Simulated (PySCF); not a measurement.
## Run report: CH₃NOSi, frequency calculation

The run: frequency calculation of CH₃NOSi (Si(NCO)H3), SMILES [H][Si]([H])([H])N=C=O. Method and program: HF/LANL08, RHF, core potentials lanl08 (PySCF 2.14.0).

The geometry was optimised with HF/LANL08 symmetrised.

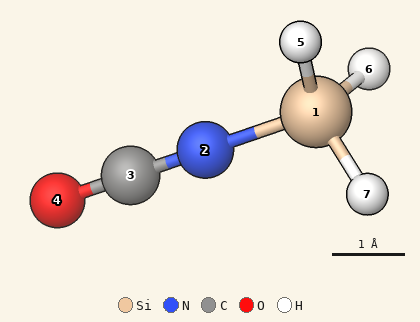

**Figure 1.** The input geometry (ball-and-stick view, seen at a tilt; atoms are numbered from 1 in the order of the input).

The input (calc.py)
```python
import numpy
from pyscf import gto, scf, symm
from pyscf.hessian import thermo

mol = gto.Mole()
mol.atom = [
    ('Si', (-0.024285, 0.021617, -1.680189)),
    ('N', (0.000244, -0.002006, 0.058623)),
    ('C', (0.017808, -0.015797, 1.231287)),
    ('O', (0.034912, -0.029506, 2.379087)),
    ('H', (1.341898, -0.006421, -2.165040)),
    ('H', (-0.687934, 1.233821, -2.119567)),
    ('H', (-0.747036, -1.145270, -2.149052)),
]
mol.max_memory = 1860
mol.verbose = 3
mol.basis = {'default': 'lanl08', 'N': '6-311g**', 'C': '6-311g**', 'O': '6-311g**', 'H': '6-311g**'}
mol.ecp = {'Si': 'lanl08'}
mol.charge = 0
mol.build()

mf = scf.RHF(mol)
mf.kernel()

e_final = mf.e_tot
print('E(%s) = %.9f' % ('HF', e_final))
hess = mf.Hessian().kernel()
modes = thermo.harmonic_analysis(mol, hess)
print('frequencies (1/cm)', numpy.round(modes['freq_wavenumber'], 1))
symm.geom.TOLERANCE = 1e-3  # for the symmetry number
th = thermo.thermo(mf, modes['freq_au'], 500, 101325)
thermo.dump_thermo(mol, th)
```

Command:
```bash
OMP_NUM_THREADS=1 python calc.py
```

What the program printed
```
converged SCF energy = -172.7592420244
E(HF) = -172.759242024
frequencies (1/cm) [  57.2   57.9  584.5  728.2  728.2  787.3  788.2 1069.9 1073.  1073.2
 1622.4 2372.7 2374.3 2384.7 2548.5]
temperature 500.0000 [K]
pressure 101325.00 [Pa]
Rotational constants [GHz] 88.55006 2.46607 2.46604
Symmetry number 1
Zero-point energy (ZPE) 0.04158 [Eh]   109161.101 [J/mol]
                           tot       elec      trans        rot        vib
Entropy [J/mol/K]       349.757      0.000    173.023    106.466     70.267
Cv [J/mol/K]             86.037      0.000     12.472     12.472     61.094
Cp [J/mol/K]             94.352      0.000     20.786     12.472     61.094
Internal energy [J/mol]                      6235.845   6235.845 125166.391
Internal energy [Eh]   -172.70682  -172.75924
Enthalpy [J/mol]                            10393.075   6235.845 125166.391
Enthalpy [Eh]          -172.70524
Gibbs free energy [J/mol]                  -76118.568 -46997.239  90032.865
Gibbs free energy [Eh] -172.77184
```

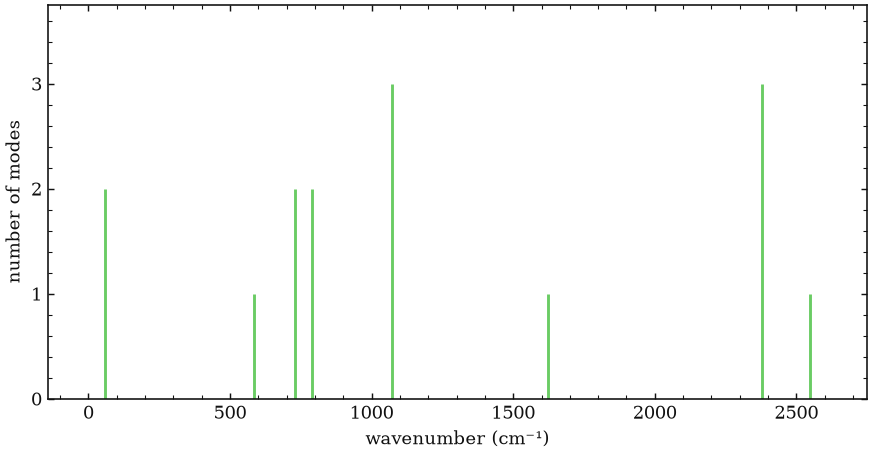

**Figure 2.** Harmonic vibrational wavenumbers from the force constants; neighbouring modes closer than 11 cm⁻¹ are counted in one stick. 15 modes from 57 to 2549 cm⁻¹, none imaginary.

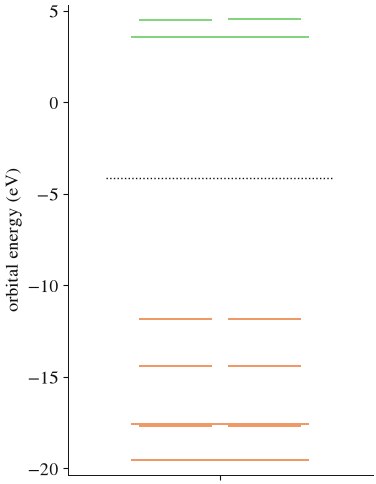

**Figure 3.** Orbital energies near the frontier; the dotted line parts filled from empty levels, and levels within 0.02 eV of each other stand side by side. Highest filled −11.82 eV, lowest empty 3.59 eV, 15.41 eV apart.

Key numbers

| quantity | value |
| --- | --- |
| outcome | converged |
| total energy | −172.759242 hartree |
| basis functions | 84 |
| HOMO | −11.82 eV |
| LUMO | 3.59 eV |
| zero-point energy | 0.041577 hartree |
| dipole moment | 3.04 D |
| wavenumbers, lowest and highest | 57 and 2549 cm⁻¹ |
| hardware | 1 thread of AMD EPYC (Zen 3), 189 GiB of memory available, shared host |
| wall time | 1.9 min |
| peak memory | 0.17 GiB |

Remarks

The record of the run, not the program, notes: symmetry number missed.
